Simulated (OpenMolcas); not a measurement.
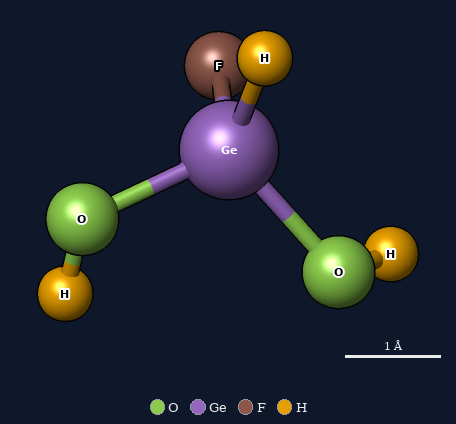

Fig. 1: The structure (ball-and-stick view, seen at a tilt). Sticks mark near contacts. Bond lengths as drawn: F–Ge 1.74 Å, Ge–H 1.52 Å, Ge–O 1.75 to 1.76 Å and H–O 0.96 Å.

# Excited-state calculation of GeH₃O₂F (part 1 of 3)

System: GeH₃O₂F, SMILES [OH][GeH]([OH])[F].
Method: CASPT2/6-31G* (OpenMolcas 26.06).

Some settings of this run were made unusual or wrong on purpose. The geometry comes from this level: PBE0-D4/def2-TZVP.

Input file
```
>>> EXPORT MOLCAS_PRINT=2

&GATEWAY
 Coord
 7
 angstrom
 O       -0.352900       1.140300      -0.859300
 Ge      -0.107500      -0.026800       0.432400
 O        1.518200      -0.656000       0.307600
 F       -1.260300      -1.284500       0.113200
 H       -1.209200       1.041800      -1.283900
 H       -0.331400       0.485800       1.847500
 H        1.804400      -0.768700      -0.603100
 Basis=6-31G*
 Group=NoSym
 RICD

&SEWARD

&RASSCF
 FileOrb=$CurrDir/step2.RasOrb
 Spin=1
 Nactel=2 0 0
 Inactive=29
 Ras2=2
 CIRoot=3 3 1
 OrbListing=Nothing
 CAS=6,6

&CASPT2
 Multistate=all
```

Hardware: 1 thread of Intel Xeon (Granite Rapids), 64 GiB of memory available, shared host.

Launch command:
```bash
export MOLCAS_MEM=1860
pymolcas step15.input > step15.log
```

What the program printed
```
--- Start Module: gateway ---

                                              &GATEWAY

                       available to each process: 1.9 GB of memory, 1 thread

++    Symmetry information:
      ---------------------

                    Character Table for C1

                             E
                    a        1  x, y, xy, Rz, z, xz, Ry, yz, Rx, I
--

++    Basis set information:
      ----------------------

      Basis set label: O.6-31G**....

      Electronic valence basis set:
      ------------------
      Associated Effective Charge   8.000000 au
      Associated Actual Charge      8.000000 au
      Nuclear Model: Point charge

      Shell  nPrim  nBasis  Cartesian Spherical Contaminant
         s      10       3        X
         p       4       2        X
         d       1       1        X

      Basis set label: GE.6-31G**....

      Electronic valence basis set:
      ------------------
      Associated Effective Charge  32.000000 au
      Associated Actual Charge     32.000000 au
      Nuclear Model: Point charge

      Shell  nPrim  nBasis  Cartesian Spherical Contaminant
         s      22       5        X
         p      16       4        X
         d       5       3        X

      Basis set label: O.6-31G**....

      Electronic valence basis set:
      ------------------
      Associated Effective Charge   8.000000 au
      Associated Actual Charge      8.000000 au
      Nuclear Model: Point charge

      Shell  nPrim  nBasis  Cartesian Spherical Contaminant
         s      10       3        X
         p       4       2        X
         d       1       1        X

      Basis set label: F.6-31G**....

      Electronic valence basis set:
      ------------------
      Associated Effective Charge   9.000000 au
      Associated Actual Charge      9.000000 au
      Nuclear Model: Point charge

      Shell  nPrim  nBasis  Cartesian Spherical Contaminant
         s      10       3        X
         p       4       2        X
         d       1       1        X

      Basis set label: H.6-31G....

      Electronic valence basis set:
      ------------------
      Associated Effective Charge   1.000000 au
      Associated Actual Charge      1.000000 au
      Nuclear Model: Point charge

      Shell  nPrim  nBasis  Cartesian Spherical Contaminant
         s       4       2        X
--

++    Molecular structure info:
      -------------------------

                    ************************************************
                    **** Cartesian Coordinates / bohr, angstrom ****
                    ************************************************

     Center  Label                x              y              z                     x              y              z
        1      O1              -0.666884       2.154855      -1.623842             -0.352900       1.140300      -0.859300
        2      GE2             -0.203146      -0.050645       0.817118             -0.107500      -0.026800       0.432400
        3      O3               2.868982      -1.239660       0.581280              1.518200      -0.656000       0.307600
        4      F4              -2.381622      -2.427353       0.213917             -1.260300      -1.284500       0.113200
        5      H5              -2.285057       1.968717      -2.426219             -1.209200       1.041800      -1.283900
        6      H6              -0.626255       0.918029       3.491269             -0.331400       0.485800       1.847500
        7      H7               3.409822      -1.452632      -1.139694              1.804400      -0.768700      -0.603100

                    ***************************************
                    *    InterNuclear Distances / bohr    *
                    ***************************************

               1 O1            2 GE2           3 O3            4 F4            5 H5            6 H6
    1 O1       0.000000
    2 GE2      3.322283        0.000000
    3 O3       5.374723        3.302627        0.000000
    4 F4       5.226309        3.279993        5.395777        0.000000
    5 H5       1.815748        4.351024        6.775164        5.128847        0.000000
    6 H6       5.262675        2.875489        5.033919        5.001393        6.234760        0.000000
    7 H7       5.465153        4.341453        1.816484        6.026870        6.767010        6.584510

               7 H7
    7 H7       0.000000

                    *******************************************
                    *    InterNuclear Distances / angstrom    *
                    *******************************************

               1 O1            2 GE2           3 O3            4 F4            5 H5            6 H6
    1 O1       0.000000
    2 GE2      1.758076        0.000000
    3 O3       2.844181        1.747675        0.000000
    4 F4       2.765644        1.735697        2.855322        0.000000
    5 H5       0.960852        2.302463        3.585263        2.714069        0.000000
    6 H6       2.784888        1.521643        2.663835        2.646623        3.299293        0.000000
    7 H7       2.892034        2.297398        0.961242        3.189282        3.580947        3.484373

               7 H7
    7 H7       0.000000
--

            Nuclear Potential Energy            327.32791499 au

--- Stop Module: gateway /rc=_RC_ALL_IS_WELL_ ---
--- Module gateway spent 1 second ---

--- Start Module: seward ---

                                              &SEWARD

                       available to each process: 1.9 GB of memory, 1 thread

               SEWARD will generate:
                  Multipole Moment integrals up to order  2
                  Kinetic Energy integrals
                  Nuclear Attraction integrals (point charge)
                  One-Electron Hamiltonian integrals
                  Velocity integrals
                  Orbital angular momentum around ( -0.1918  -0.2640   0.3730 )
                  Velocity quadrupole around ( -0.1918  -0.2640   0.3730 )
                  RI decomposed two-electron repulsion integrals stored Cholesky style
                   - acCD auxiliary basis
                   - CD Threshold:   1.00E-04

                   Integrals are discarded if absolute value <: 1.00E-14
                   Integral cutoff threshold is set to       <: 1.00E-16

            Nuclear Potential Energy            327.32791499 au

      Basis set specifications :
      Symmetry species         a
      Basis functions           86

--- Stop Module: seward /rc=_RC_ALL_IS_WELL_ ---

--- Start Module: rasscf ---

                                              &RASSCF

                       available to each process: 1.9 GB of memory, 1 thread

      Header of the ONEINT file:
      --------------------------

      OrdInt status: non-squared

      Cartesian coordinates in angstrom:
      -----------------------------------------------------
      No.  Label        X            Y            Z
      -----------------------------------------------------
       1   O1        -0.35290000   1.14030000  -0.85930000
       2   GE2       -0.10750000  -0.02680000   0.43240000
       3   O3         1.51820000  -0.65600000   0.30760000
       4   F4        -1.26030000  -1.28450000   0.11320000
       5   H5        -1.20920000   1.04180000  -1.28390000
       6   H6        -0.33140000   0.48580000   1.84750000
       7   H7         1.80440000  -0.76870000  -0.60310000
      -----------------------------------------------------
      Nuclear repulsion energy =  327.32791499

++    Wave function specifications:
      -----------------------------

      Number of closed shell electrons          58
      Number of electrons in active shells       2
      Max number of holes in RAS1 space          0
      Max nr of electrons in RAS3 space          0
      Number of inactive orbitals               29
      Number of active orbitals                  2
      Number of secondary orbitals              55
      Spin quantum number                      0.0
      State symmetry                             1
--

++    Orbital specifications:
      -----------------------

      Symmetry species                           1
                                                 a
      Frozen orbitals                            0
      Inactive orbitals                         29
      Active orbitals                            2
      RAS1 orbitals                              0
      RAS2 orbitals                              2
      RAS3 orbitals                              0
      Secondary orbitals                        55
      Deleted orbitals                           0
      Number of basis functions                 86
--

++    CI expansion specifications:
      ----------------------------

      Number of CSFs                             3
      Number of spin combinations                3
      Number of determinants                     4
      Number of root(s) required                 3
      Root chosen for geometry opt.              3
      CI roots used                              1     2     3
      weights                                0.333 0.333 0.333
      highest root included in the CI            3
      max. size of the explicit Hamiltonian      3
--

++    Optimization specifications:
      ----------------------------

      RASSCF algorithm: LK RI/DF
      Maximum number of macro iterations       200
      Maximum number of SX iterations          100
      Threshold for RASSCF energy            1.000E-08
      Threshold for max MO rotation          1.000E-01
      Threshold for max BLB element          1.000E-04
      Level shift parameter                  5.000E-01
      Make Quasi-Newton update
--

      The MO-coefficients are taken from the file:
      step2.RasOrb
      Title: RASSCF average (pseudo-natural) orbitals

      Total molecular charge    0.00

      ************************************************************************************************************************
      *                                            Wave function control section                                             *
      ************************************************************************************************************************

                                         RASSCF iterations: Energy and convergence statistics
                                         ----------------------------------------------------

          iter iter root      energy       change     param      element    value   shift minimum  type update hh:mm:ss
 Nr of preliminary CI iterations:   1
      Total energies have been shifted. Add                -2000.00 au
        1   1    3    0  -325.67352199    0.00E+00  -5.45E-06   31  37 1  4.16E-06   0.23   0.00    SX    NO    0:00:00
        2   1    3    0  -325.67352199   -3.67E-10  -4.42E-06   31  37 1  2.82E-06   0.23   0.00    SX    NO    0:00:00
        3   1    3    0  -325.67352199   -1.56E-10  -3.74E-06   31  33 1 -2.38E-06   0.23   0.00    SX    NO    0:00:00
        4   1    3    0  -325.67352199   -9.32E-11  -3.11E-06   31  33 1 -1.98E-06   0.23   0.00    SX    NO    0:00:00
      Convergence after  4 iterations
        5   1    3    0  -325.67352199   -5.23E-11  -3.11E-06   31  33 1 -1.67E-06   0.23   0.00    SX    NO    0:00:00

      ************************************************************************************************************************
                                                      Wave function printout:
                       occupation of active orbitals, and spin coupling of open shells (u,d: Spin up or down)
      ************************************************************************************************************************

      Note: transformation to natural orbitals
      has been made, which may change the order of the CSFs.

      printout of CI-coefficients larger than  0.05 for root  1
      energy=   -2326.033989
      conf/sym  11     Coeff  Weight
             1  20   0.52680 0.27752
             2  ud  -0.71927 0.51734
             3  02   0.45292 0.20514

      printout of CI-coefficients larger than  0.05 for root  2
      energy=   -2325.726771
      conf/sym  11     Coeff  Weight
             1  20  -0.69830 0.48762
             2  ud  -0.06242 0.00390
             3  02   0.71308 0.50848

      printout of CI-coefficients larger than  0.05 for root  3
      energy=   -2325.259806
      conf/sym  11     Coeff  Weight
             1  20   0.48462 0.23486
             2  ud   0.69193 0.47876
             3  02   0.53515 0.28638

      Natural orbitals and occupation numbers for root  1
      sym 1:   1.999194   0.000806

      Natural orbitals and occupation numbers for root  2
      sym 1:   0.979094   1.020906

      Natural orbitals and occupation numbers for root  3
      sym 1:   0.000797   1.999203

      ************************************************************************************************************************
      *                                                    Final results                                                     *
      ************************************************************************************************************************

++    Final optimization conditions:
      ------------------------------

      Average CI energy                           -2325.67352199
      RASSCF energy for state  3                  -2325.25980597
      Super-CI energy                                -0.00000000
      RASSCF energy change                           -0.00000000
      Max change in MO coefficients               6.824E-06
      Max non-diagonal density matrix element    -3.108E-06
      Maximum BLB matrix element                 -1.666E-06
      (orbital pair  31,  33 in symmetry   1)
      Norm of electronic gradient            3.584E-01
--

      Final state energy(ies):
      ------------------------

::    RASSCF root number  1 Total energy:  -2326.03398944
::    RASSCF root number  2 Total energy:  -2325.72677058
::    RASSCF root number  3 Total energy:  -2325.25980597
      Von Neumann Entropy (Root   1) =  0.00513

      Mulliken population analysis for root number:  1
      -----------------------------------------------

++    Molecular charges:
      ------------------

      Mulliken charges per centre
      ---------------------------

                O1      GE2     O3      F4      H5      H6      H7
      Total    9.0333 30.6280  8.8460  9.5170  0.4448  1.0099  0.5211

      N-E     -1.0333  1.3720 -0.8460 -0.5170  0.5552 -0.0099  0.4789

      Total electronic charge=   60.000000

      Total            charge=   -0.000000
--

      Expectation values of various properties for root number:  1
      -----------------------------------------------------------

++    Molecular properties:
      ---------------------

      Charge (e):
                      =   -0.0000
      Dipole Moment (debye):
      Origin of the operator (angstrom)=   -0.1015   -0.1397    0.1974
                   X= -1.0398E+00               Y=  3.9137E-01               Z= -5.1026E-01           Total=  1.2226E+00
      Quadrupole Moment (debye*angstrom):
      Origin of the operator (angstrom)=   -0.1015   -0.1397    0.1974
                  XX= -3.2829E+01              XY= -3.6670E+00              XZ= -9.0726E-01              YY= -3.8071E+01
                  YZ=  2.4314E+00              ZZ= -3.0218E+01
      In traceless form (debye*angstrom)
                  XX=  1.3156E+00              XY= -5.5005E+00              XZ= -1.3609E+00              YY= -6.5478E+00
                  YZ=  3.6471E+00              ZZ=  5.2322E+00
--

      Von Neumann Entropy (Root   2) =  0.99968

      Mulliken population analysis for root number:  2
      -----------------------------------------------

++    Molecular charges:
      ------------------

      Mulliken charges per centre
      ---------------------------

                O1      GE2     O3      F4      H5      H6      H7
      Total    8.2050 31.2580  8.8134  9.5139  0.7291  0.9595  0.5212

      N-E     -0.2050  0.7420 -0.8134 -0.5139  0.2709  0.0405  0.4788

      Total electronic charge=   60.000000

      Total            charge=   -0.000000
--

      Expectation values of various properties for root number:  2
      -----------------------------------------------------------

++    Molecular properties:
      ---------------------

      Charge (e):
                      =   -0.0000
      Dipole Moment (debye):
      Origin of the operator (angstrom)=   -0.1015   -0.1397    0.1974
                   X=  5.8241E-01               Y=  1.7079E+00               Z= -6.6007E-01           Total=  1.9214E+00
      Quadrupole Moment (debye*angstrom):
      Origin of the operator (angstrom)=   -0.1015   -0.1397    0.1974
                  XX= -3.7945E+01              XY= -3.0200E+00              XZ= -3.2031E+00              YY= -3.7619E+01
                  YZ=  1.0409E+00              ZZ= -3.2128E+01
      In traceless form (debye*angstrom)
                  XX= -3.0713E+00              XY= -4.5300E+00              XZ= -4.8047E+00              YY= -2.5830E+00
                  YZ=  1.5613E+00              ZZ=  5.6544E+00
--

      Von Neumann Entropy (Root   3) =  0.00508

      Mulliken population analysis for root number:  3
      -----------------------------------------------

++    Molecular charges:
      ------------------

      Mulliken charges per centre
      ---------------------------
```

The OpenMolcas run behind this (7 atoms in its input) needed 5.4 s on one thread of Intel Xeon 6975P-C (Granite Rapids). The machine was shared with other jobs.
